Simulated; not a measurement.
**Nudged elastic band of CH5BF2Si**

System: CH5BF2Si.
Method: UKS revPBE-D4/def2-SVP.

It belongs to a series of runs on one base structure; here: band between the two ends. Figures and captions count atoms from 1; the log counts them from 0 in places.

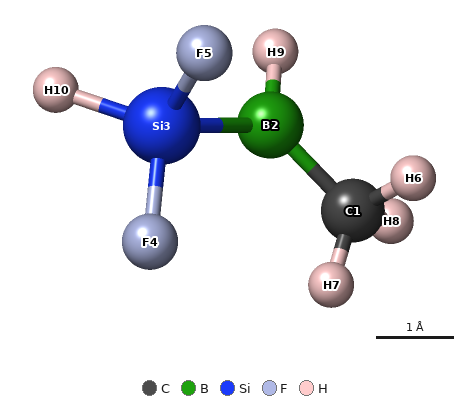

Figure 1. The structure as given in the input (ball-and-stick view, seen at a tilt; atoms are numbered from 1 in the order of the input).

Key numbers:

- outcome: converged
- highest image above the start: 0.380 eV
- highest image above the end: 0.039 eV
- hardware: 2 threads of Intel Xeon @ 2.50GHz (Skylake/Cascade Lake), 16 GiB of memory available, shared host
- wall time: 5.7 min (CPU time 11 min)
- peak memory: 0.25 GiB

Remarks:

Whether the highest image is a saddle point, and of what order, was not checked.

Input file:
```yaml
crystal:
  periodic: [false, false, false]
  atoms:
    - { symbol: C, position_ang: [-1.275525, -0.787361, 0.415219] }
    - { symbol: B, position_ang: [0.024955, -0.01298, 0.787169] }
    - { symbol: Si, position_ang: [1.309006, 0.611048, -0.654167] }
    - { symbol: F, position_ang: [1.074369, -0.266836, -2.028258] }
    - { symbol: F, position_ang: [0.901455, 2.166912, -1.016854] }
    - { symbol: H, position_ang: [-1.992529, 0.061913, 0.245896] }
    - { symbol: H, position_ang: [-1.248226, -1.3478, -0.540048] }
    - { symbol: H, position_ang: [-1.724667, -1.394959, 1.226501] }
    - { symbol: H, position_ang: [0.227274, 0.333024, 1.940251] }
    - { symbol: H, position_ang: [2.786988, 0.585939, -0.372809] }
magnetization:
  spin_polarized: true
basis:
  gaussian: { orbitals: def2-SVP }
hamiltonian:
  xc: revpbe
  dispersion: d4
neb:
  order_check: false
  images: 7
  f_tol: 0.05
  max_iterations: 60
  final_atoms:
    - { symbol: C, position_ang: [-0.93594131, -0.34945047, 0.32556863] }
    - { symbol: B, position_ang: [0.62891679, -0.05246704, 0.88788289] }
    - { symbol: Si, position_ang: [0.97833723, 0.48512359, -0.95847651] }
    - { symbol: F, position_ang: [1.01551755, -0.54270355, -2.23018654] }
    - { symbol: F, position_ang: [0.40993871, 1.8647423, -1.62804269] }
    - { symbol: H, position_ang: [-1.51314084, 0.5196362, -0.05476768] }
    - { symbol: H, position_ang: [-1.05683121, -1.19660596, -0.38053084] }
    - { symbol: H, position_ang: [-1.43324679, -0.65419645, 1.27321702] }
    - { symbol: H, position_ang: [1.26387311, -1.0567657, 1.16400405] }
    - { symbol: H, position_ang: [0.72567677, 0.93158709, 1.60423167] }
  initial_path:
    images:
      - { positions_ang: [[-1.275525, -0.787361, 0.415219], [0.024955, -0.01298, 0.787169], [1.309006, 0.611048, -0.654167], [1.074369, -0.266836, -2.028258], [0.901455, 2.166912, -1.016854], [-1.992529, 0.061913, 0.245896], [-1.248226, -1.3478, -0.540048], [-1.724667, -1.394959, 1.226501], [0.227274, 0.333024, 1.940251], [2.786988, 0.585939, -0.372809]] }
      - { positions_ang: [[-1.24795232, -0.74446781, 0.41271106], [0.09226401, -0.04620923, 0.74340749], [1.29635123, 0.62954898, -0.70209746], [1.16181452, -0.2903257, -2.06057755], [0.80796408, 2.15181957, -1.09101322], [-1.9494199, 0.13086148, 0.2185656], [-1.24884998, -1.33862272, -0.51048861], [-1.68644143, -1.2973995, 1.25050009], [0.37827741, 0.17218971, 1.87936352], [2.47909238, 0.58150522, -0.13747091]] }
      - { positions_ang: [[-1.22037964, -0.70157462, 0.41020313], [0.15957301, -0.07943847, 0.69964599], [1.28369647, 0.64804997, -0.75002793], [1.24926003, -0.31381541, -2.0928971], [0.71447315, 2.13672715, -1.16517244], [-1.90631079, 0.19980996, 0.19123519], [-1.24947395, -1.32944545, -0.48092922], [-1.64821587, -1.19983999, 1.27449917], [0.52928083, 0.01135541, 1.81847605], [2.17119677, 0.57707144, 0.09786717]] }
      - { positions_ang: [[-1.19280696, -0.65868143, 0.40769519], [0.22688202, -0.1126677, 0.65588448], [1.2710417, 0.66655095, -0.79795839], [1.33670555, -0.33730511, -2.12521665], [0.62098223, 2.12163472, -1.23933167], [-1.86320169, 0.26875844, 0.16390479], [-1.25009793, -1.32026817, -0.45136983], [-1.6099903, -1.10228049, 1.29849826], [0.68028424, -0.14947888, 1.75758857], [1.86330115, 0.57263766, 0.33320526]] }
      - { positions_ang: [[-1.16523428, -0.61578824, 0.40518725], [0.29419102, -0.14589694, 0.61212297], [1.25838694, 0.68505194, -0.84588885], [1.42415106, -0.36079481, -2.1575362], [0.5274913, 2.1065423, -1.31349089], [-1.82009258, 0.33770692, 0.13657438], [-1.2507219, -1.31109089, -0.42181044], [-1.57176474, -1.00472098, 1.32249734], [0.83128765, -0.31031317, 1.69670109], [1.55540554, 0.56820388, 0.56854334]] }
      - { positions_ang: [[-1.10791104, -0.5492038, 0.3852826], [0.37787246, -0.12253947, 0.68106295], [1.18837451, 0.63506985, -0.87403577], [1.32199268, -0.406272, -2.17569879], [0.49810315, 2.0460923, -1.39212884], [-1.74335465, 0.38318924, 0.08873887], [-1.20224923, -1.28246966, -0.41149054], [-1.53713525, -0.91708985, 1.31017726], [0.93943402, -0.4969263, 1.56352683], [1.34797335, 0.65904968, 0.82746543]] }
      - { positions_ang: [[-1.0505878, -0.48261936, 0.36537794], [0.46155391, -0.09918199, 0.75000293], [1.11836208, 0.58508776, -0.90218268], [1.21983431, -0.45174918, -2.19386137], [0.468715, 1.9856423, -1.47076679], [-1.66661671, 0.42867156, 0.04090335], [-1.15377656, -1.25384843, -0.40117064], [-1.50250576, -0.82945871, 1.29785718], [1.04758038, -0.68353943, 1.43035257], [1.14054116, 0.74989548, 1.08638751]] }
      - { positions_ang: [[-0.99326456, -0.41603491, 0.34547329], [0.54523535, -0.07582452, 0.81894291], [1.04834966, 0.53510568, -0.9303296], [1.11767593, -0.49722637, -2.21202396], [0.43932685, 1.9251923, -1.54940474], [-1.58987877, 0.47415388, -0.00693216], [-1.10530388, -1.22522719, -0.39085074], [-1.46787628, -0.74182758, 1.2855371], [1.15572674, -0.87015257, 1.29717831], [0.93310896, 0.84074128, 1.34530959]] }
      - { positions_ang: [[-0.93594131, -0.34945047, 0.32556863], [0.62891679, -0.05246704, 0.88788289], [0.97833723, 0.48512359, -0.95847651], [1.01551755, -0.54270355, -2.23018654], [0.40993871, 1.8647423, -1.62804269], [-1.51314084, 0.5196362, -0.05476768], [-1.05683121, -1.19660596, -0.38053084], [-1.43324679, -0.65419645, 1.27321702], [1.26387311, -1.0567657, 1.16400405], [0.72567677, 0.93158709, 1.60423167]] }
```

Launch command:
```bash
dft run input.yaml --threads 2 --pin off --max-ram 3072MiB --backend cpu --events-out ev --progress --plain --runs-dir out
```

What the program printed:
```
Engine: dft, x86_64-unknown-linux-gnu
Functional definition: revPBE
  parameter kappa = 1.245
  parameter beta = 0.06672455060314922
  exchange = pbe_x(kappa = kappa, mu = beta*pi^2/3)
  correlation = pbe_c(beta = beta)
1094 factors; their error is unknown
mean field evaluation 1: about -15088.5071 eV, gradient 4.3e1 eV
mean field evaluation 2: about -15074.3328 eV, gradient 7.3e1 eV
mean field evaluation 4: about -15096.4765 eV, gradient 4.3e0 eV
mean field evaluation 8: about -15096.5604 eV, gradient 8.4e-2 eV
mean field evaluation 16: about -15096.4941 eV, gradient 2.9e-5 eV
mean field -15096.49413094 eV, -554.7859265409 hartree, gradient 2.9e-5 eV, S^2 0.000000; 0 other end points of the search recorded, 0 dependent functions left out
the calculation of the forces begins
reference -15096.49417508 eV, -554.7859281628 hartree; 24, 24 occupied and 75, 75 virtual orbitals, 1094 factors
1094 factors; their error is unknown
mean field evaluation 32: about -15096.0800 eV, gradient 1.6e-3 eV
mean field -15096.07995800 eV, -554.7707059659 hartree, gradient 5.4e-5 eV, S^2 0.000000; 0 other end points of the search recorded, 0 dependent functions left out
[... from here on the field's lines of each further geometry are left out, up to the last ...]
NEB iter   1: max|band force component| = 7.236e0 eV/Å  barrier→ = 4.2331 eV  barrier← = 3.8920 eV  Δτ_max = 0.1988 Å  (552 SCF iters)
NEB iter   2: max|band force component| = 2.801e0 eV/Å  barrier→ = 3.2480 eV  barrier← = 2.9069 eV  Δτ_max = 0.1980 Å  (293 SCF iters)
NEB iter   3: max|band force component| = 1.760e0 eV/Å  barrier→ = 2.5223 eV  barrier← = 2.1812 eV  Δτ_max = 0.1992 Å  (244 SCF iters)
NEB iter   4: max|band force component| = 2.472e0 eV/Å  barrier→ = 2.1125 eV  barrier← = 1.7714 eV  Δτ_max = 0.1988 Å  (251 SCF iters)
NEB iter   5: max|band force component| = 1.615e0 eV/Å  barrier→ = 1.6617 eV  barrier← = 1.3206 eV  Δτ_max = 0.1990 Å  (229 SCF iters)
NEB iter   6: max|band force component| = 1.116e0 eV/Å  barrier→ = 1.2517 eV  barrier← = 0.9106 eV  Δτ_max = 0.2000 Å  (230 SCF iters)
NEB iter   7: max|band force component| = 8.104e-1 eV/Å  barrier→ = 0.8293 eV  barrier← = 0.4882 eV  Δτ_max = 0.1980 Å  (228 SCF iters)
NEB iter   8: max|band force component| = 6.772e-1 eV/Å  barrier→ = 0.5125 eV  barrier← = 0.1714 eV  Δτ_max = 0.1985 Å  (221 SCF iters)
NEB iter   9: max|band force component| = 4.371e-1 eV/Å  barrier→ = 0.3834 eV  barrier← = 0.0424 eV  CI = image 7  Δτ_max = 0.1984 Å  (217 SCF iters)
NEB iter  10: max|band force component| = 3.417e-1 eV/Å  barrier→ = 0.3814 eV  barrier← = 0.0404 eV  CI = image 7  Δτ_max = 0.1841 Å  (221 SCF iters)
NEB iter  11: max|band force component| = 1.805e-1 eV/Å  barrier→ = 0.3810 eV  barrier← = 0.0399 eV  CI = image 7  Δτ_max = 0.1793 Å  (217 SCF iters)
NEB iter  12: max|band force component| = 2.107e-1 eV/Å  barrier→ = 0.3807 eV  barrier← = 0.0396 eV  CI = image 7  Δτ_max = 0.0888 Å  (220 SCF iters)
NEB iter  13: max|band force component| = 1.243e-1 eV/Å  barrier→ = 0.3806 eV  barrier← = 0.0395 eV  CI = image 7  Δτ_max = 0.0905 Å  (219 SCF iters)
NEB iter  14: max|band force component| = 2.226e-1 eV/Å  barrier→ = 0.3805 eV  barrier← = 0.0394 eV  CI = image 7  Δτ_max = 0.0452 Å  (216 SCF iters)
NEB iter  15: max|band force component| = 1.007e-1 eV/Å  barrier→ = 0.3804 eV  barrier← = 0.0394 eV  CI = image 7  Δτ_max = 0.0901 Å  (218 SCF iters)
NEB iter  16: max|band force component| = 1.213e-1 eV/Å  barrier→ = 0.3804 eV  barrier← = 0.0393 eV  CI = image 7  Δτ_max = 0.0451 Å  (215 SCF iters)
NEB iter  17: max|band force component| = 7.060e-2 eV/Å  barrier→ = 0.3804 eV  barrier← = 0.0393 eV  CI = image 7  Δτ_max = 0.0451 Å  (221 SCF iters)
NEB iter  18: max|band force component| = 1.353e-1 eV/Å  barrier→ = 0.3804 eV  barrier← = 0.0393 eV  CI = image 7  Δτ_max = 0.0226 Å  (215 SCF iters)
the calculation of the forces begins
reference -15096.30166311 eV, -554.7788534786 hartree; 24, 24 occupied and 75, 75 virtual orbitals, 1094 factors
1094 factors; their error is unknown
mean field evaluation 1312: about -15084.0704 eV, gradient 4.8e1 eV
mean field -15096.07655132 eV, -554.7705807726 hartree, gradient 2.4e-5 eV, S^2 0.000000; 1 other end points of the search recorded, 0 dependent functions left out
the calculation of the forces begins
reference -15096.07659309 eV, -554.7705823080 hartree; 24, 24 occupied and 75, 75 virtual orbitals, 1094 factors
NEB iter  19: max|band force component| = 3.087e-2 eV/Å  barrier→ = 0.3804 eV  barrier← = 0.0393 eV  CI = image 7  Δτ_max = 0.0000 Å  (434 SCF iters)
```

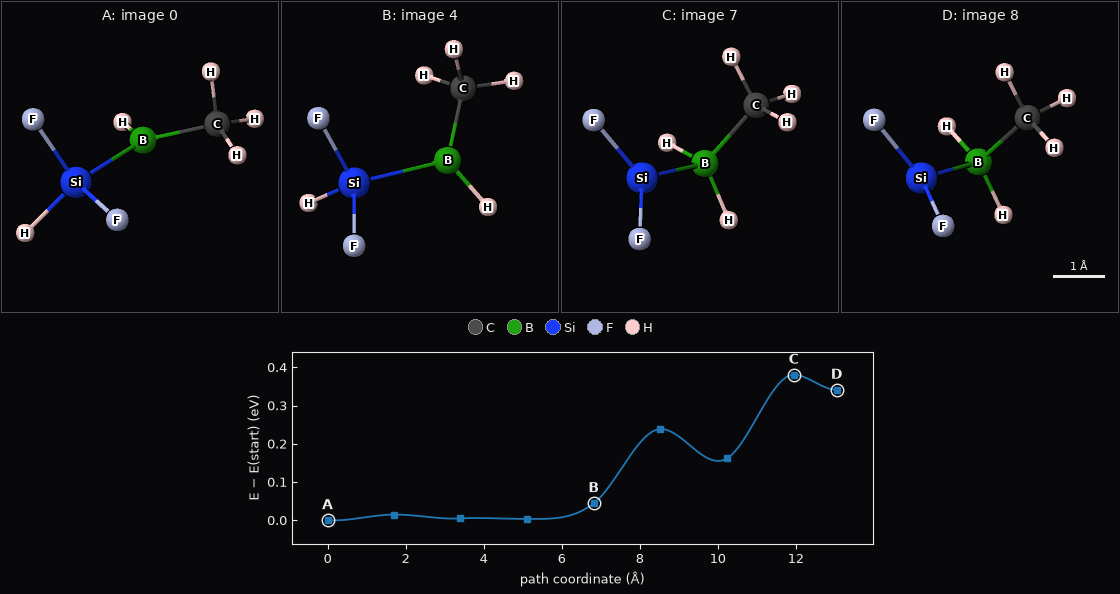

Figure 2. Images of the last band (counted from 0; ball-and-stick, seen at an oblique angle) above the energy along the path; the line is a cubic interpolation that uses the forces. The highest image is number 7, 0.380 eV above the start and 0.039 eV above the end (the climbing image); the end lies 0.341 eV above the start. The path is 13.05 Å long. The band converged in 19 iterations.

```
Total energy: -15096.65247598 eV, -554.7917456138 hartree
Atom 0 at    -1.113834    -0.385526     0.505208 Å, force     0.000989     0.001531     0.000233 eV/Å
Atom 1 at     0.495710    -0.098559     0.740431 Å, force     0.000400    -0.000266    -0.001090 eV/Å
Atom 2 at     1.036374     0.512467    -1.057920 Å, force     0.000500    -0.000249     0.000572 eV/Å
Atom 3 at     1.805750    -0.288984    -2.255527 Å, force     0.000870    -0.001057    -0.001780 eV/Å
Atom 4 at     0.440397     1.821945    -1.831275 Å, force    -0.001140     0.000449     0.000840 eV/Å
Atom 5 at    -1.709920     0.504542     0.218089 Å, force    -0.000026    -0.000164    -0.000029 eV/Å
Atom 6 at    -1.350787    -1.207861    -0.200512 Å, force     0.000018    -0.000381    -0.000187 eV/Å
Atom 7 at    -1.481602    -0.707683     1.504390 Å, force    -0.000399    -0.000260     0.000126 eV/Å
Atom 8 at     1.215870    -1.075677     0.927491 Å, force    -0.000592     0.000377     0.000613 eV/Å
Atom 9 at     0.745142     0.874236     1.452526 Å, force    -0.000621     0.000020     0.000701 eV/Å
Dipole moment:     0.005384     0.062624    -0.176140 e Å
this run last wrote the band of iteration 19 to [file]
```

The last band as extended XYZ (Å, eV, eV/Å):
```
10
Properties=species:S:1:pos:R:3:forces:R:3 image=0 energy=-15097.03282
C    -1.2755   -0.7874    0.4152    0.0046  -0.0023  -0.0028
B     0.0250   -0.0130    0.7872   -0.0060  -0.0035   0.0020
Si    1.3090    0.6110   -0.6542    0.0020   0.0113  -0.0063
F     1.0744   -0.2668   -2.0283    0.0015   0.0091   0.0092
F     0.9015    2.1669   -1.0169    0.0065  -0.0193   0.0012
H    -1.9925    0.0619    0.2459    0.0075  -0.0024   0.0041
H    -1.2482   -1.3478   -0.5400    0.0006   0.0041   0.0069
H    -1.7247   -1.3950    1.2265   -0.0008   0.0036  -0.0036
H     0.2273    0.3330    1.9403   -0.0032  -0.0008  -0.0076
H     2.7870    0.5859   -0.3728   -0.0129   0.0001  -0.0032
10
Properties=species:S:1:pos:R:3:forces:R:3 image=1 energy=-15097.01789
C    -1.3394   -0.6101    0.4070    0.0016  -0.0025  -0.0026
B     0.1229   -0.2153    0.7801   -0.0073   0.0187   0.0021
Si    1.3112    0.5968   -0.6507    0.0031  -0.0040   0.0028
F     1.6598   -0.6031   -1.7247    0.0000   0.0007  -0.0042
F     0.4268    1.7222   -1.4667    0.0014  -0.0035   0.0016
H    -1.8878    0.3479    0.6163    0.0018  -0.0026   0.0019
H    -1.5311   -0.8282   -0.6623   -0.0001  -0.0012   0.0003
H    -1.8085   -1.3750    1.0574   -0.0024  -0.0008   0.0003
H     0.5155   -0.3360    1.9293    0.0020  -0.0056  -0.0014
H     2.6137    1.2497   -0.2829   -0.0001   0.0009  -0.0010
10
Properties=species:S:1:pos:R:3:forces:R:3 image=2 energy=-15097.02796
C    -1.4044   -0.4892    0.4933   -0.0034   0.0100   0.0255
B     0.1477   -0.4418    0.6148    0.0059  -0.0176  -0.0116
Si    1.2839    0.5888   -0.7126   -0.0155   0.0102   0.0228
F     2.3452   -0.4520   -1.4199   -0.0066   0.0065  -0.0067
F     0.3346    1.1865   -1.9181    0.0100  -0.0105  -0.0106
H    -1.6876    0.4329    1.0720   -0.0072  -0.0010  -0.0037
H    -1.8166   -0.3306   -0.5225    0.0035   0.0113  -0.0083
H    -1.9098   -1.3295    1.0090    0.0049  -0.0120  -0.0062
H     0.7110   -0.9657    1.5618   -0.0006   0.0065   0.0054
H     2.0791    1.7495   -0.1748    0.0089  -0.0034  -0.0065
10
Properties=species:S:1:pos:R:3:forces:R:3 image=3 energy=-15097.02960
C    -1.3832   -0.4821    0.5591    0.0010   0.0025   0.0034
B     0.1743   -0.4943    0.5702   -0.0020   0.0018   0.0008
Si    1.2559    0.7330   -0.6287    0.0030  -0.0018   0.0029
F     2.1078   -0.1805   -1.7014   -0.0039   0.0011  -0.0038
F     0.2489    1.6788   -1.5248   -0.0010   0.0035   0.0016
H    -1.8612    0.4570    0.2177    0.0003  -0.0007  -0.0041
H    -1.5921   -1.2298   -0.2544    0.0013  -0.0084   0.0003
H    -1.8795   -0.8832    1.4652   -0.0008   0.0017  -0.0018
H     0.7803   -1.3071    1.2491   -0.0010   0.0018   0.0004
H     2.2319    1.6571    0.0508    0.0032  -0.0015   0.0004
10
Properties=species:S:1:pos:R:3:forces:R:3 image=4 energy=-15096.98820
C    -1.3286   -0.5485    0.6394   -0.0129  -0.0084  -0.0230
B     0.2156   -0.6448    0.4138    0.0127  -0.0189   0.0127
Si    1.1684    0.7095   -0.7450   -0.0079   0.0033   0.0264
F     2.5796    0.1522   -1.3763   -0.0219  -0.0055   0.0042
F     0.2540    1.1928   -2.0258   -0.0175  -0.0196   0.0218
H    -1.5767    0.4803    0.9959    0.0096  -0.0058   0.0005
H    -1.8574   -0.6067   -0.3405    0.0019   0.0015   0.0005
H    -1.7665   -1.2806    1.3441   -0.0154  -0.0171  -0.0100
H     0.9104   -1.4400    1.0240   -0.0174  -0.0303   0.0059
H     1.4842    1.9347    0.0733    0.0688   0.1007  -0.0390
10
Properties=species:S:1:pos:R:3:forces:R:3 image=5 energy=-15096.79430
C    -1.2879   -0.4133    0.6932    0.0210   0.0004  -0.0011
B     0.2933   -0.2804    0.4433   -0.0163  -0.0041   0.0093
Si    1.0788    0.2573   -1.2409    0.0301  -0.0281   0.0190
F     2.6957    0.4248   -1.4046   -0.0181   0.0084  -0.0113
F     0.4691    1.3555   -2.2874   -0.0051   0.0159  -0.0100
H    -1.7161    0.5239    1.1036   -0.0049   0.0020   0.0019
H    -1.8762   -0.6656   -0.2117   -0.0016   0.0025  -0.0032
H    -1.4795   -1.2155    1.4343   -0.0039  -0.0012  -0.0026
H     1.1493   -0.9812    0.9611   -0.0016  -0.0011   0.0011
H     0.7567    0.9435    0.5120    0.0004   0.0053  -0.0031
10
Properties=species:S:1:pos:R:3:forces:R:3 image=6 energy=-15096.87100
C    -1.2520   -0.4121    0.6674   -0.0094  -0.0002   0.0098
B     0.3267   -0.3955    0.4100   -0.0068  -0.0153  -0.0124
Si    0.9957    0.4122   -1.2195   -0.0059  -0.0053  -0.0160
F     2.5618    0.4260   -1.6779    0.0456   0.0410   0.0393
F     0.3974    1.7973   -1.8501    0.0010  -0.0128  -0.0117
H    -1.7933    0.4604    0.2492   -0.0030  -0.0016   0.0222
H    -1.7028   -1.3304    0.2378   -0.0259   0.0068   0.0190
H    -1.4514   -0.4341    1.7601    0.0036   0.0004   0.0102
H     1.0874   -1.3020    0.7091   -0.0051  -0.0070  -0.0104
H     0.9136    0.7271    0.7169    0.0058  -0.0060  -0.0500
10
Properties=species:S:1:pos:R:3:forces:R:3 image=7 energy=-15096.65243
C    -1.1138   -0.3855    0.5052    0.0010   0.0015   0.0002
B     0.4957   -0.0986    0.7404    0.0004  -0.0003  -0.0011
Si    1.0364    0.5125   -1.0579    0.0005  -0.0002   0.0006
F     1.8057   -0.2890   -2.2555    0.0009  -0.0011  -0.0018
F     0.4404    1.8219   -1.8313   -0.0011   0.0004   0.0008
H    -1.7099    0.5045    0.2181    0.0000  -0.0002   0.0000
H    -1.3508   -1.2079   -0.2005    0.0000  -0.0004  -0.0002
H    -1.4816   -0.7077    1.5044   -0.0004  -0.0003   0.0001
H     1.2159   -1.0757    0.9275   -0.0006   0.0004   0.0006
H     0.7451    0.8742    1.4525   -0.0006   0.0000   0.0007
10
Properties=species:S:1:pos:R:3:forces:R:3 image=8 energy=-15096.69174
C    -0.9359   -0.3494    0.3256   -0.0097   0.0007  -0.0044
B     0.6289   -0.0525    0.8879   -0.0028   0.0011   0.0007
Si    0.9783    0.4851   -0.9585    0.0031  -0.0013  -0.0099
F     1.0155   -0.5427   -2.2302   -0.0002   0.0025   0.0061
F     0.4099    1.8647   -1.6280   -0.0003  -0.0021   0.0011
H    -1.5131    0.5196   -0.0548   -0.0015  -0.0030   0.0016
H    -1.0568   -1.1966   -0.3805    0.0024   0.0049   0.0023
H    -1.4332   -0.6542    1.2732    0.0029   0.0000  -0.0018
H     1.2639   -1.0568    1.1640    0.0049  -0.0045   0.0015
H     0.7257    0.9316    1.6042    0.0014   0.0015   0.0028
```
